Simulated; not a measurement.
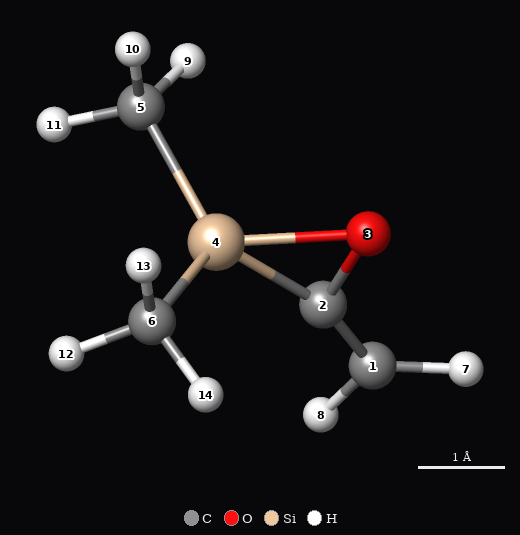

*The structure as given in the input (ball-and-stick view, seen at a tilt; atoms are numbered from 1 in the order of the input).*

C4H8OSi: molecular dynamics (part 1 of 3)

- system: C4H8OSi, SMILES C=C1O[Si]1(C)C
- method: RKS PBE-D4/STO-3G

It belongs to a series of runs on one base structure; here: dynamics from the start. Figures and captions count atoms from 1; the log counts them from 0 in places.

**Input file**
```yaml
crystal:
  periodic: [false, false, false]
  atoms:
    - { symbol: C, position_ang: [0.113865, -2.784964, -0.217198] }
    - { symbol: C, position_ang: [0.345, -1.458536, -0.200171] }
    - { symbol: O, position_ang: [1.509512, -0.65802, -0.502828] }
    - { symbol: Si, position_ang: [0.091674, 0.307905, -0.005748] }
    - { symbol: C, position_ang: [-0.673999, 1.358261, -1.360814] }
    - { symbol: C, position_ang: [0.248931, 1.15903, 1.660648] }
    - { symbol: H, position_ang: [0.889433, -3.512141, -0.502213] }
    - { symbol: H, position_ang: [-0.87029, -3.188828, 0.0593] }
    - { symbol: H, position_ang: [-0.645586, 0.829043, -2.328015] }
    - { symbol: H, position_ang: [-0.134547, 2.314526, -1.475238] }
    - { symbol: H, position_ang: [-1.728002, 1.592052, -1.130572] }
    - { symbol: H, position_ang: [-0.745491, 1.373535, 2.088862] }
    - { symbol: H, position_ang: [0.789204, 2.117042, 1.568248] }
    - { symbol: H, position_ang: [0.797195, 0.521894, 2.374438] }
basis:
  gaussian: { orbitals: STO-3G }
hamiltonian:
  xc: pbe
  dispersion: d4
md:
  timestep: 1.0
  n_steps: 166
  ensemble: nve
  temperature: 1000.0
  initial_velocities: maxwell_boltzmann
  seed: 35522
scf:
  lower_state_search: "off"
```

Launch command:
```bash
dft run input.yaml --threads 1 --pin off --max-ram 2048MiB --backend cpu --events-out ev --progress --plain --runs-dir out
```

**Log**
```
Engine: dft, x86_64-unknown-linux-gnu
Functional definition: PBE
  parameter kappa = 0.804
  parameter beta = 0.06672455060314922
  exchange = pbe_x(kappa = kappa, mu = beta*pi^2/3)
  correlation = pbe_c(beta = beta)
these checks for a lower state are left out or cut short: stability, starts, cluster_reference, orbital_swaps, neighbouring_geometries, increment
607 factors; integrals over basis functions are off by at most 1.1e-5 eV
mean field evaluation 1: about -14017.1548 eV, gradient 2.7e1 eV
mean field evaluation 2: about -14010.3002 eV, gradient 5.4e1 eV
mean field evaluation 4: about -14019.4940 eV, gradient 7.8e0 eV
mean field evaluation 8: about -14019.5124 eV, gradient 2.9e-1 eV
mean field evaluation 16: about -14019.5127 eV, gradient 2.3e-6 eV
mean field -14019.51271691 eV, -515.2075895795 hartree, gradient 2.9e-6 eV, S^2 0.000000; 0 other end points of the search recorded, 0 dependent functions left out
the calculation of the forces begins
reference -14019.51274646 eV, -515.2075906652 hartree; 27, 27 occupied and 15, 15 virtual orbitals, 607 factors
md step     0: t =     0.00 fs  T =  1000.0 K  F+E_penalty+E_count = -14019.81170179 eV  E_kin = 1.551120 eV  conserved = -14018.26058180 eV  (15 SCF iters)
these checks for a lower state are left out or cut short: stability, starts, cluster_reference, orbital_swaps, neighbouring_geometries, increment
607 factors; integrals over basis functions are off by at most 1.1e-5 eV
mean field -14019.32786615 eV, -515.2007964392 hartree, gradient 1.6e-6 eV, S^2 0.000000; 0 other end points of the search recorded, 0 dependent functions left out
the calculation of the forces begins
reference -14019.32789559 eV, -515.2007975212 hartree; 27, 27 occupied and 15, 15 virtual orbitals, 607 factors
md step     1: t =     1.00 fs  T =   888.5 K  F+E_penalty+E_count = -14019.62713574 eV  E_kin = 1.378224 eV  conserved = -14018.24891167 eV  (20 SCF iters, 3 dispersion substeps)
[... from here on the SCF iterations and repeated set-up lines of each step are left out, up to the last step ...]
md step     2: t =     2.00 fs  T =   663.9 K  F+E_penalty+E_count = -14019.25629709 eV  E_kin = 1.029824 eV  conserved = -14018.22647300 eV  (20 SCF iters, 3 dispersion substeps)
md step     3: t =     3.00 fs  T =   512.0 K  F+E_penalty+E_count = -14019.01963089 eV  E_kin = 0.794174 eV  conserved = -14018.22545700 eV  (20 SCF iters, 3 dispersion substeps)
md step     4: t =     4.00 fs  T =   457.0 K  F+E_penalty+E_count = -14018.94621252 eV  E_kin = 0.708894 eV  conserved = -14018.23731811 eV  (19 SCF iters, 3 dispersion substeps)
md step     5: t =     5.00 fs  T =   403.6 K  F+E_penalty+E_count = -14018.86634827 eV  E_kin = 0.626097 eV  conserved = -14018.24025079 eV  (20 SCF iters, 3 dispersion substeps)
md step     6: t =     6.00 fs  T =   317.6 K  F+E_penalty+E_count = -14018.72594511 eV  E_kin = 0.492697 eV  conserved = -14018.23324768 eV  (21 SCF iters, 3 dispersion substeps)
md step     7: t =     7.00 fs  T =   268.3 K  F+E_penalty+E_count = -14018.63738105 eV  E_kin = 0.416107 eV  conserved = -14018.22127411 eV  (22 SCF iters, 3 dispersion substeps)
md step     8: t =     8.00 fs  T =   356.0 K  F+E_penalty+E_count = -14018.77555368 eV  E_kin = 0.552167 eV  conserved = -14018.22338628 eV  (22 SCF iters, 3 dispersion substeps)
md step     9: t =     9.00 fs  T =   548.0 K  F+E_penalty+E_count = -14019.09619668 eV  E_kin = 0.850050 eV  conserved = -14018.24614652 eV  (21 SCF iters, 3 dispersion substeps)
md step    10: t =    10.00 fs  T =   655.2 K  F+E_penalty+E_count = -14019.27434166 eV  E_kin = 1.016275 eV  conserved = -14018.25806674 eV  (20 SCF iters, 3 dispersion substeps)
md step    11: t =    11.00 fs  T =   577.2 K  F+E_penalty+E_count = -14019.13861642 eV  E_kin = 0.895319 eV  conserved = -14018.24329724 eV  (20 SCF iters, 3 dispersion substeps)
md step    12: t =    12.00 fs  T =   434.9 K  F+E_penalty+E_count = -14018.89995345 eV  E_kin = 0.674629 eV  conserved = -14018.22532426 eV  (20 SCF iters, 3 dispersion substeps)
md step    13: t =    13.00 fs  T =   378.1 K  F+E_penalty+E_count = -14018.81570020 eV  E_kin = 0.586409 eV  conserved = -14018.22929109 eV  (20 SCF iters, 3 dispersion substeps)
md step    14: t =    14.00 fs  T =   390.5 K  F+E_penalty+E_count = -14018.84474120 eV  E_kin = 0.605758 eV  conserved = -14018.23898354 eV  (20 SCF iters, 3 dispersion substeps)
md step    15: t =    15.00 fs  T =   387.2 K  F+E_penalty+E_count = -14018.84070201 eV  E_kin = 0.600635 eV  conserved = -14018.24006737 eV  (20 SCF iters, 3 dispersion substeps)
md step    16: t =    16.00 fs  T =   350.6 K  F+E_penalty+E_count = -14018.77774796 eV  E_kin = 0.543839 eV  conserved = -14018.23390865 eV  (21 SCF iters, 3 dispersion substeps)
md step    17: t =    17.00 fs  T =   344.2 K  F+E_penalty+E_count = -14018.75724607 eV  E_kin = 0.533852 eV  conserved = -14018.22339393 eV  (21 SCF iters, 3 dispersion substeps)
md step    18: t =    18.00 fs  T =   454.7 K  F+E_penalty+E_count = -14018.93080725 eV  E_kin = 0.705316 eV  conserved = -14018.22549167 eV  (21 SCF iters, 3 dispersion substeps)
md step    19: t =    19.00 fs  T =   654.0 K  F+E_penalty+E_count = -14019.25831856 eV  E_kin = 1.014502 eV  conserved = -14018.24381614 eV  (21 SCF iters, 3 dispersion substeps)
md step    20: t =    20.00 fs  T =   788.6 K  F+E_penalty+E_count = -14019.47606918 eV  E_kin = 1.223268 eV  conserved = -14018.25280080 eV  (21 SCF iters, 3 dispersion substeps)
md step    21: t =    21.00 fs  T =   775.2 K  F+E_penalty+E_count = -14019.44539987 eV  E_kin = 1.202488 eV  conserved = -14018.24291188 eV  (20 SCF iters, 3 dispersion substeps)
md step    22: t =    22.00 fs  T =   687.1 K  F+E_penalty+E_count = -14019.29731354 eV  E_kin = 1.065698 eV  conserved = -14018.23161602 eV  (20 SCF iters, 3 dispersion substeps)
md step    23: t =    23.00 fs  T =   617.7 K  F+E_penalty+E_count = -14019.19172187 eV  E_kin = 0.958127 eV  conserved = -14018.23359510 eV  (21 SCF iters, 3 dispersion substeps)
md step    24: t =    24.00 fs  T =   564.4 K  F+E_penalty+E_count = -14019.11370753 eV  E_kin = 0.875452 eV  conserved = -14018.23825584 eV  (20 SCF iters, 3 dispersion substeps)
md step    25: t =    25.00 fs  T =   489.7 K  F+E_penalty+E_count = -14018.99734505 eV  E_kin = 0.759578 eV  conserved = -14018.23776662 eV  (21 SCF iters, 3 dispersion substeps)
md step    26: t =    26.00 fs  T =   398.4 K  F+E_penalty+E_count = -14018.85055725 eV  E_kin = 0.618000 eV  conserved = -14018.23255766 eV  (21 SCF iters, 3 dispersion substeps)
md step    27: t =    27.00 fs  T =   346.2 K  F+E_penalty+E_count = -14018.76194855 eV  E_kin = 0.536982 eV  conserved = -14018.22496626 eV  (21 SCF iters, 3 dispersion substeps)
md step    28: t =    28.00 fs  T =   394.6 K  F+E_penalty+E_count = -14018.84045253 eV  E_kin = 0.612099 eV  conserved = -14018.22835339 eV  (21 SCF iters, 3 dispersion substeps)
md step    29: t =    29.00 fs  T =   509.1 K  F+E_penalty+E_count = -14019.03212096 eV  E_kin = 0.789681 eV  conserved = -14018.24244017 eV  (20 SCF iters, 3 dispersion substeps)
md step    30: t =    30.00 fs  T =   574.7 K  F+E_penalty+E_count = -14019.13787834 eV  E_kin = 0.891449 eV  conserved = -14018.24642979 eV  (21 SCF iters, 3 dispersion substeps)
md step    31: t =    31.00 fs  T =   554.4 K  F+E_penalty+E_count = -14019.09666753 eV  E_kin = 0.859999 eV  conserved = -14018.23666813 eV  (21 SCF iters, 3 dispersion substeps)
md step    32: t =    32.00 fs  T =   517.4 K  F+E_penalty+E_count = -14019.03508393 eV  E_kin = 0.802593 eV  conserved = -14018.23249070 eV  (20 SCF iters, 3 dispersion substeps)
md step    33: t =    33.00 fs  T =   500.8 K  F+E_penalty+E_count = -14019.01402725 eV  E_kin = 0.776834 eV  conserved = -14018.23719367 eV  (20 SCF iters, 3 dispersion substeps)
md step    34: t =    34.00 fs  T =   474.3 K  F+E_penalty+E_count = -14018.97403859 eV  E_kin = 0.735745 eV  conserved = -14018.23829389 eV  (20 SCF iters, 3 dispersion substeps)
md step    35: t =    35.00 fs  T =   425.0 K  F+E_penalty+E_count = -14018.89490415 eV  E_kin = 0.659152 eV  conserved = -14018.23575264 eV  (20 SCF iters, 3 dispersion substeps)
md step    36: t =    36.00 fs  T =   376.9 K  F+E_penalty+E_count = -14018.81673936 eV  E_kin = 0.584646 eV  conserved = -14018.23209331 eV  (20 SCF iters, 3 dispersion substeps)
md step    37: t =    37.00 fs  T =   372.3 K  F+E_penalty+E_count = -14018.80536842 eV  E_kin = 0.577416 eV  conserved = -14018.22795284 eV  (21 SCF iters, 3 dispersion substeps)
md step    38: t =    38.00 fs  T =   441.9 K  F+E_penalty+E_count = -14018.91808846 eV  E_kin = 0.685413 eV  conserved = -14018.23267515 eV  (20 SCF iters, 3 dispersion substeps)
md step    39: t =    39.00 fs  T =   541.2 K  F+E_penalty+E_count = -14019.08293677 eV  E_kin = 0.839539 eV  conserved = -14018.24339750 eV  (20 SCF iters, 3 dispersion substeps)
md step    40: t =    40.00 fs  T =   584.6 K  F+E_penalty+E_count = -14019.15084229 eV  E_kin = 0.906829 eV  conserved = -14018.24401296 eV  (20 SCF iters, 3 dispersion substeps)
md step    41: t =    41.00 fs  T =   564.1 K  F+E_penalty+E_count = -14019.11109520 eV  E_kin = 0.874912 eV  conserved = -14018.23618336 eV  (20 SCF iters, 3 dispersion substeps)
md step    42: t =    42.00 fs  T =   539.1 K  F+E_penalty+E_count = -14019.07018088 eV  E_kin = 0.836212 eV  conserved = -14018.23396927 eV  (20 SCF iters, 3 dispersion substeps)
md step    43: t =    43.00 fs  T =   531.7 K  F+E_penalty+E_count = -14019.06204830 eV  E_kin = 0.824729 eV  conserved = -14018.23731968 eV  (20 SCF iters, 3 dispersion substeps)
md step    44: t =    44.00 fs  T =   516.6 K  F+E_penalty+E_count = -14019.03937891 eV  E_kin = 0.801324 eV  conserved = -14018.23805517 eV  (20 SCF iters, 3 dispersion substeps)
md step    45: t =    45.00 fs  T =   483.3 K  F+E_penalty+E_count = -14018.98559284 eV  E_kin = 0.749650 eV  conserved = -14018.23594240 eV  (20 SCF iters, 3 dispersion substeps)
md step    46: t =    46.00 fs  T =   450.7 K  F+E_penalty+E_count = -14018.93214908 eV  E_kin = 0.699066 eV  conserved = -14018.23308270 eV  (21 SCF iters, 3 dispersion substeps)
md step    47: t =    47.00 fs  T =   448.2 K  F+E_penalty+E_count = -14018.92697427 eV  E_kin = 0.695281 eV  conserved = -14018.23169297 eV  (21 SCF iters, 3 dispersion substeps)
md step    48: t =    48.00 fs  T =   486.7 K  F+E_penalty+E_count = -14018.99057355 eV  E_kin = 0.754863 eV  conserved = -14018.23571091 eV  (21 SCF iters, 3 dispersion substeps)
md step    49: t =    49.00 fs  T =   533.3 K  F+E_penalty+E_count = -14019.06761801 eV  E_kin = 0.827222 eV  conserved = -14018.24039564 eV  (20 SCF iters, 3 dispersion substeps)
md step    50: t =    50.00 fs  T =   549.9 K  F+E_penalty+E_count = -14019.09242160 eV  E_kin = 0.852899 eV  conserved = -14018.23952226 eV  (20 SCF iters, 3 dispersion substeps)
md step    51: t =    51.00 fs  T =   541.1 K  F+E_penalty+E_count = -14019.07541829 eV  E_kin = 0.839295 eV  conserved = -14018.23612345 eV  (20 SCF iters, 3 dispersion substeps)
md step    52: t =    52.00 fs  T =   530.6 K  F+E_penalty+E_count = -14019.05979185 eV  E_kin = 0.823024 eV  conserved = -14018.23676737 eV  (20 SCF iters, 3 dispersion substeps)
md step    53: t =    53.00 fs  T =   515.7 K  F+E_penalty+E_count = -14019.03762542 eV  E_kin = 0.799882 eV  conserved = -14018.23774332 eV  (20 SCF iters, 3 dispersion substeps)
md step    54: t =    54.00 fs  T =   487.3 K  F+E_penalty+E_count = -14018.99195759 eV  E_kin = 0.755818 eV  conserved = -14018.23613927 eV  (20 SCF iters, 3 dispersion substeps)
md step    55: t =    55.00 fs  T =   455.6 K  F+E_penalty+E_count = -14018.94091239 eV  E_kin = 0.706673 eV  conserved = -14018.23423961 eV  (20 SCF iters, 3 dispersion substeps)
md step    56: t =    56.00 fs  T =   437.6 K  F+E_penalty+E_count = -14018.91210529 eV  E_kin = 0.678760 eV  conserved = -14018.23334552 eV  (21 SCF iters, 3 dispersion substeps)
md step    57: t =    57.00 fs  T =   442.1 K  F+E_penalty+E_count = -14018.92006996 eV  E_kin = 0.685821 eV  conserved = -14018.23424880 eV  (21 SCF iters, 3 dispersion substeps)
md step    58: t =    58.00 fs  T =   461.1 K  F+E_penalty+E_count = -14018.95209514 eV  E_kin = 0.715254 eV  conserved = -14018.23684108 eV  (21 SCF iters, 3 dispersion substeps)
md step    59: t =    59.00 fs  T =   476.0 K  F+E_penalty+E_count = -14018.97552195 eV  E_kin = 0.738363 eV  conserved = -14018.23715937 eV  (21 SCF iters, 3 dispersion substeps)
md step    60: t =    60.00 fs  T =   482.0 K  F+E_penalty+E_count = -14018.98476404 eV  E_kin = 0.747620 eV  conserved = -14018.23714360 eV  (21 SCF iters, 3 dispersion substeps)
md step    61: t =    61.00 fs  T =   475.4 K  F+E_penalty+E_count = -14018.97665437 eV  E_kin = 0.737354 eV  conserved = -14018.23930080 eV  (20 SCF iters, 3 dispersion substeps)
md step    62: t =    62.00 fs  T =   442.1 K  F+E_penalty+E_count = -14018.92368924 eV  E_kin = 0.685685 eV  conserved = -14018.23800441 eV  (20 SCF iters, 3 dispersion substeps)
md step    63: t =    63.00 fs  T =   392.1 K  F+E_penalty+E_count = -14018.84245872 eV  E_kin = 0.608175 eV  conserved = -14018.23428366 eV  (20 SCF iters, 3 dispersion substeps)
md step    64: t =    64.00 fs  T =   356.1 K  F+E_penalty+E_count = -14018.78471420 eV  E_kin = 0.552350 eV  conserved = -14018.23236469 eV  (21 SCF iters, 3 dispersion substeps)
md step    65: t =    65.00 fs  T =   355.7 K  F+E_penalty+E_count = -14018.78278819 eV  E_kin = 0.551704 eV  conserved = -14018.23108445 eV  (20 SCF iters, 3 dispersion substeps)
md step    66: t =    66.00 fs  T =   400.6 K  F+E_penalty+E_count = -14018.85377031 eV  E_kin = 0.621324 eV  conserved = -14018.23244657 eV  (20 SCF iters, 3 dispersion substeps)
md step    67: t =    67.00 fs  T =   474.7 K  F+E_penalty+E_count = -14018.97413401 eV  E_kin = 0.736355 eV  conserved = -14018.23777866 eV  (21 SCF iters, 3 dispersion substeps)
md step    68: t =    68.00 fs  T =   535.5 K  F+E_penalty+E_count = -14019.07074337 eV  E_kin = 0.830639 eV  conserved = -14018.24010470 eV  (21 SCF iters, 3 dispersion substeps)
md step    69: t =    69.00 fs  T =   570.0 K  F+E_penalty+E_count = -14019.11918260 eV  E_kin = 0.884103 eV  conserved = -14018.23508006 eV  (21 SCF iters, 3 dispersion substeps)
md step    70: t =    70.00 fs  T =   612.2 K  F+E_penalty+E_count = -14019.18533146 eV  E_kin = 0.949540 eV  conserved = -14018.23579141 eV  (20 SCF iters, 3 dispersion substeps)
md step    71: t =    71.00 fs  T =   654.0 K  F+E_penalty+E_count = -14019.25739385 eV  E_kin = 1.014430 eV  conserved = -14018.24296414 eV  (20 SCF iters, 3 dispersion substeps)
md step    72: t =    72.00 fs  T =   641.6 K  F+E_penalty+E_count = -14019.23751576 eV  E_kin = 0.995129 eV  conserved = -14018.24238659 eV  (20 SCF iters, 3 dispersion substeps)
md step    73: t =    73.00 fs  T =   572.8 K  F+E_penalty+E_count = -14019.12491756 eV  E_kin = 0.888547 eV  conserved = -14018.23637039 eV  (20 SCF iters, 3 dispersion substeps)
```

Run time: the PBE-D4/STO-3G dynamics run behind this (14 atoms in its input) took 4.6 min of wall time on one thread of Intel Xeon Platinum 8488C (Sapphire Rapids), with a peak memory of 0.11 GiB. The host was shared, and the program was a development build.
